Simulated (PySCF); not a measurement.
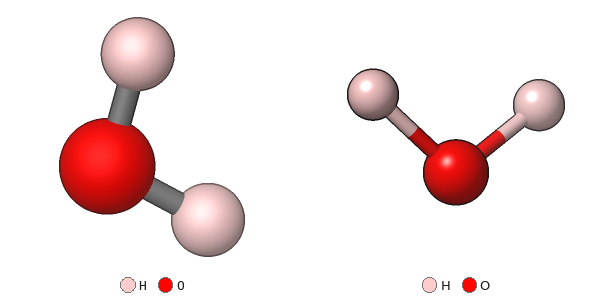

The picture comes from a calculation with PySCF.

The same structure drawn twice, from different directions.

Description:

The molecule is H2O. This geometry has C2v symmetry. Coordination: 1 O bent.

A run of the PBE0-D4/def2-TZVP relaxation behind this (3 atoms in its input) needed 3.8 s of wall time on 4 threads of Intel Xeon Platinum 8488C. The host was shared, so the time is rough.
